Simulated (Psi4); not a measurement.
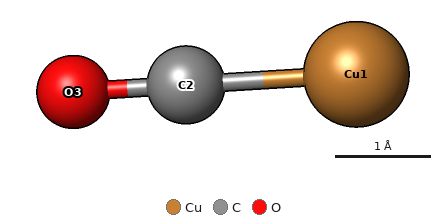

Fig. 1: The structure as given in the input (ball-and-stick view, seen at a tilt; atoms are numbered from 1 in the order of the input). Sticks mark near contacts. Bond lengths as drawn: C–Cu 1.81 Å and C–O 1.20 Å.

**Excited-state calculation, with input and output: CCuO (part 1 of 2)**

CCuO (Cu(CO)), multiplicity 2, SMILES [O+]#[C-]->[Cu], computed with TDHF/def2-SVPD, UHF (Psi4 1.11).

The geometry comes from this level: GFN2-xTB.

## Input file (run.py)
```python
import psi4

psi4.set_memory(1600000000)
psi4.set_num_threads(1)
psi4.set_output_file('ccuo.out', False)

molecule = psi4.geometry("""
0 2
Cu    -0.015250     0.020630    -1.608240
C      0.002160    -0.002740     0.204610
O      0.013100    -0.017890     1.403630
""")

psi4.set_options({
    'basis': 'def2-SVPD',
    'reference': 'uhf',
    'scf_type': 'pk',
    'save_jk': True,
    'maxiter': 100,
    'mom_start': 5,
})

from psi4.driver.procrouting.response.scf_response import tdscf_excitations
e_tot, wfn = psi4.energy('scf', molecule=molecule, return_wfn=True)
states = tdscf_excitations(wfn, states=10, tda=False)
for k, s in enumerate(states, 1):
    print(f"root {k}: {s['EXCITATION ENERGY'] * 27.211386:.4f} eV  f = {s['OSCILLATOR STRENGTH (LEN)']:.4f}  {s['SYMMETRY']}")
print(f'scf energy: {e_tot:.10f} Eh')
for k, v in sorted(psi4.core.scalar_variables().items()):
    print(f'{k:45s} {v:18.10f}')
```

Command:
```bash
python run.py
```

## Log
```
Psi4 1.11 release

   => Loading Basis Set <=

    Name: DEF2-SVPD
    Role: ORBITAL
    Keyword: BASIS

         ---------------------------------------------------------
                                   SCF
                              UHF Reference
                        1 Threads,   1525 MiB Core
         ---------------------------------------------------------

  ==> Geometry <==

    Molecular point group: cs
    Full point group: Cs

    Geometry (in Angstrom), charge = 0, multiplicity = 2:

       Center              X                  Y                   Z               Mass
    ------------   -----------------  -----------------  -----------------  -----------------
         CU           0.011070050180    -0.769104417083     0.000000000000    62.929597720000
         C           -0.015293953561     1.043788113324     0.000000000000    12.000000000000
         O           -0.032079343593     2.242836242959     0.000000000000    15.994914619570

  Running in cs symmetry.

  Rotational constants: A = 11887048.27343  B =      0.12890  C =      0.12890 [cm^-1]
  Rotational constants: A = 356364742025.50574  B =   3864.20983  C =   3864.20978 [MHz]
  Nuclear repulsion =  112.723078028422734

  Charge       = 0
  Multiplicity = 2
  Electrons    = 43
  Nalpha       = 22
  Nbeta        = 21

  ==> Algorithm <==

  SCF Algorithm Type is PK.
  DIIS enabled.
  MOM enabled.
  Fractional occupation disabled.
  Guess Type is SAD.
  Energy threshold   = 1.00e-06
  Density threshold  = 1.00e-06
  Integral threshold = 1.00e-12

  ==> Primary Basis <==

  Basis Set: DEF2-SVPD
    Blend: DEF2-SVPD
    Number of shells: 29
    Number of basis functions: 77
    Number of Cartesian functions: 86
    Spherical Harmonics?: true
    Max angular momentum: 3

  ==> Integral Setup <==

  Using in-core PK algorithm.
   Calculation information:
      Number of atoms:                   3
      Number of AO shells:              29
      Number of primitives:             59
      Number of atomic orbitals:        86
      Number of basis functions:        77

      Integral cutoff                 1.00e-12
      Number of threads:                 1

  Performing in-core PK
  Using 9021012 doubles for integral storage.
  We computed 87429 shell quartets total.
  Whereas there are 94830 unique shell quartets.

  ==> DiskJK: Disk-Based J/K Matrices <==

    J tasked:                  Yes
    K tasked:                  Yes
    wK tasked:                  No
    Memory [MiB]:             1144
    Schwarz Cutoff:          1E-12

  Minimum eigenvalue in the overlap matrix is 4.0657178022E-04.
  Reciprocal condition number of the overlap matrix is 7.3539666239E-05.
    Using symmetric orthogonalization.

  ==> Pre-Iterations <==

  SCF Guess: Superposition of Atomic Densities via on-the-fly atomic UHF (no occupation information).

   -------------------------
    Irrep   Nso     Nmo
   -------------------------
     A'        53      53
     A"        24      24
   -------------------------
    Total      77      77
   -------------------------

  ==> Iterations <==

                        Total Energy        Delta E     RMS |[F,P]|

   @UHF iter SAD: -1747.14109646620182   -1.74714e+03   0.00000e+00
   @UHF iter   1: -1749.27334008018988   -2.13224e+00   3.62245e-02 DIIS/ADIIS
   @UHF iter   2: -1714.93762642527690    3.43357e+01   8.63965e-02 DIIS/ADIIS
   @UHF iter   3: -1751.08888804626963   -3.61513e+01   1.44248e-02 DIIS/ADIIS
   @UHF iter   4: -1751.27516216792151   -1.86274e-01   3.19087e-03 DIIS/ADIIS
   @UHF iter   5: -1751.28832692521109   -1.31648e-02   1.22804e-03 DIIS/ADIIS/MOM
   @UHF iter   6: -1751.29144436174624   -3.11744e-03   7.24113e-04 DIIS/ADIIS/MOM
   @UHF iter   7: -1751.29250639027873   -1.06203e-03   1.71106e-04 DIIS/ADIIS/MOM
   @UHF iter   8: -1751.29262611192280   -1.19722e-04   5.24651e-05 DIIS/MOM
   @UHF iter   9: -1751.29263996465488   -1.38527e-05   1.50193e-05 DIIS/MOM
   @UHF iter  10: -1751.29264160267144   -1.63802e-06   7.16609e-06 DIIS/MOM
   @UHF iter  11: -1751.29264209483972   -4.92168e-07   4.84465e-06 DIIS/MOM
   @UHF iter  12: -1751.29264259006936   -4.95230e-07   3.60931e-06 DIIS/MOM
   @UHF iter  13: -1751.29264290644369   -3.16374e-07   2.22662e-06 DIIS/MOM
   @UHF iter  14: -1751.29264304989647   -1.43453e-07   1.35098e-06 DIIS/MOM
   @UHF iter  15: -1751.29264309989208   -4.99956e-08   4.64434e-07 DIIS/MOM
  Energy and wave function converged.

  ==> Post-Iterations <==

   @Spin Contamination Metric:   2.979044325E-03
   @S^2 Expected:                7.500000000E-01
   @S^2 Observed:                7.529790443E-01
   @S   Expected:                5.000000000E-01
   @S   Observed:                5.000000000E-01

    Orbital Energies [Eh]
    ---------------------

    Alpha Occupied:

       1Ap  -328.847078     2Ap   -40.887009     3Ap   -35.697179
       1App  -35.696003     4Ap   -35.696003     5Ap   -20.724598
       6Ap   -11.461529     7Ap    -5.073718     8Ap    -3.388977
       2App   -3.381965     9Ap    -3.381965    10Ap    -1.510256
      11Ap    -0.853564    12Ap    -0.719739    13Ap    -0.666483
       3App   -0.666483    14Ap    -0.546727     4App   -0.546727
       5App   -0.529795    15Ap    -0.529795    16Ap    -0.504070
      17Ap    -0.207221

    Alpha Virtual:

      18Ap     0.012448     6App    0.012448    19Ap     0.072950
      20Ap     0.101730     7App    0.101730    21Ap     0.141234
      22Ap     0.148291     8App    0.162604    23Ap     0.162604
      24Ap     0.224645     9App    0.305726    25Ap     0.305726
      26Ap     0.310381    10App    0.340290    27Ap     0.340290
      28Ap     0.488616    29Ap     0.547187    11App    0.547187
      30Ap     0.564218    12App    0.627363    31Ap     0.627363
      32Ap     0.649289    33Ap     0.690015    13App    0.690015
      34Ap     0.746686    14App    0.766460    35Ap     0.766460
      36Ap     0.897224    37Ap     1.091823    38Ap     1.353329
      15App    1.353329    39Ap     1.509014    16App    1.509014
      40Ap     1.571354    41Ap     1.659140    17App    1.659140
      42Ap     1.840127    43Ap     1.952878    18App    1.952878
      44Ap     2.020048    19App    2.134473    45Ap     2.134473
      46Ap     2.779294    20App    3.091457    47Ap     3.091457
      48Ap     3.455685    21App    3.455685    49Ap     4.028136
      22App    6.293157    50Ap     6.293157    51Ap     6.293175
      23App    6.293175    24App    6.295880    52Ap     6.295880
      53Ap     6.340463

    Beta Occupied:

       1Ap  -328.845604     2Ap   -40.885633     3Ap   -35.696402
       1App  -35.696402     4Ap   -35.695332     5Ap   -20.725978
       6Ap   -11.458068     7Ap    -5.068881     8Ap    -3.386873
       2App   -3.379674     9Ap    -3.379674    10Ap    -1.511926
      11Ap    -0.850558    12Ap    -0.709767     3App   -0.670315
      13Ap    -0.670315    14Ap    -0.545221     4App   -0.545221
      15Ap    -0.527735     5App   -0.527735    16Ap    -0.495610

    Beta Virtual:

       6App    0.028932    17Ap     0.028932    18Ap     0.047025
      19Ap     0.093492    20Ap     0.116004     7App    0.116004
      21Ap     0.144639     8App    0.166714    22Ap     0.166714
      23Ap     0.193134    24Ap     0.232410     9App    0.307287
      25Ap     0.307287    26Ap     0.327578    10App    0.365632
      27Ap     0.365632    28Ap     0.496465    11App    0.558652
      29Ap     0.558652    30Ap     0.599800    12App    0.627983
      31Ap     0.627983    32Ap     0.653031    13App    0.694056
      33Ap     0.694056    34Ap     0.758725    14App    0.769729
      35Ap     0.769730    36Ap     0.905109    37Ap     1.094087
      38Ap     1.366773    15App    1.366773    39Ap     1.519972
      16App    1.519972    40Ap     1.576268    41Ap     1.658190
      17App    1.658190    42Ap     1.850027    43Ap     1.957624
      18App    1.957624    44Ap     2.021158    19App    2.138038
      45Ap     2.138038    46Ap     2.783403    20App    3.087817
      47Ap     3.087817    48Ap     3.455094    21App    3.455094
      49Ap     4.027791    22App    6.293114    50Ap     6.293114
      51Ap     6.293489    23App    6.293489    24App    6.297594
      52Ap     6.297594    53Ap     6.342639

    Final Occupation by Irrep:
             Ap   App
    DOCC [    16,    5 ]
    SOCC [     1,    0 ]
    NA   [    17,    5 ]
    NB   [    16,    5 ]

  @UHF Final Energy: -1751.29264309989208

   => Energetics <=

    Nuclear Repulsion Energy =            112.7230780284227336
    One-Electron Energy =               -2665.2417248320916769
    Two-Electron Energy =                 801.2260037037771099
    Total Energy =                      -1751.2926430998918477

  UHF NO Occupations:
  HONO-2 :    5App 1.9996302
  HONO-1 :   16 Ap 1.9996114
  HONO-0 :   17 Ap 1.0000000
  LUNO+0 :   18 Ap 0.0003886
  LUNO+1 :    6App 0.0003698
  LUNO+2 :   19 Ap 0.0003698
  LUNO+3 :   20 Ap 0.0001327

Computation Completed

Properties will be evaluated at   0.000000,   0.000000,   0.000000 [a0]

Properties computed using the SCF density matrix

 Multipole Moments:

 ------------------------------------------------------------------------------------
     Multipole            Electronic (a.u.)      Nuclear  (a.u.)        Total (a.u.)
 ------------------------------------------------------------------------------------

 L = 1.  Multiply by 2.5417464519 to convert [e a0] to [Debye]
 Dipole X            :          0.0321775           -0.0517162           -0.0195386
 Dipole Y            :         -2.3384806            3.5931074            1.2546267
 Dipole Z            :          0.0000000            0.0000000            0.0000000
 Magnitude           :                                                    1.2547789

 ------------------------------------------------------------------------------------

	total time  =          1 seconds =       0.02 minutes

******************************************************************************************
**********                               WARNING                                **********
**********       The names of excited state variables changed between 1.5       **********
**********     and 1.6. For a quick solution, remove the symmetry specifier     **********
**********   from the variable name. For full details, see 'Notes on Psivars'   **********
**********                        in the documentation.                         **********
******************************************************************************************

         ---------------------------------------------------------
                         TDSCF excitation energies
         ---------------------------------------------------------

  ==> Options <==

     Residual threshold  : 1.0000e-04
     Initial guess       : denominators
     Reference           : UHF
     Solver type         : RPA (Hamiltonian)

  ==> Requested Excitations <==

      5 singlet states with Ap symmetry
      5 singlet states with App symmetry

  ==> Seeking the lowest 5 singlet states with Ap symmetry

                        Generalized Hamiltonian Solver

  ==> Options <==

    Max number of iterations        = 60
    Eigenvector tolerance           = 1.0000e-04
    Max number of expansion vectors = 1000

  => Iterations <=
                              Max[D[value]]     Max[|R|]   # vectors
  HamiltonianSolver iter   1:   2.42649e-01  2.72100e-01     20
  HamiltonianSolver iter   2:   5.25361e-02  1.14019e-01     30
  HamiltonianSolver iter   3:   5.75553e-03  6.23374e-02     40
  HamiltonianSolver iter   4:   1.00020e-03  2.09448e-02     50
  HamiltonianSolver iter   5:   1.42789e-04  1.04533e-02     60
  HamiltonianSolver iter   6:   1.36964e-02  2.18502e-01     70
  HamiltonianSolver iter   7:   7.55665e-03  5.09455e-02     80
  HamiltonianSolver iter   8:   2.38026e-04  8.95045e-03     88
  HamiltonianSolver iter   9:   6.58179e-06  1.89013e-03     94
  HamiltonianSolver iter  10:   2.11292e-07  3.35382e-04     98
  HamiltonianSolver iter  11:   5.95498e-09  6.73140e-05    100      Converged

  ==> Seeking the lowest 5 singlet states with App symmetry

                        Generalized Hamiltonian Solver

  ==> Options <==
```

Timing: the Psi4 run behind this (3 atoms in its input) took 18 s of wall time on one thread of Intel Xeon 6975P-C (Granite Rapids). The host was shared, so the time is rough.
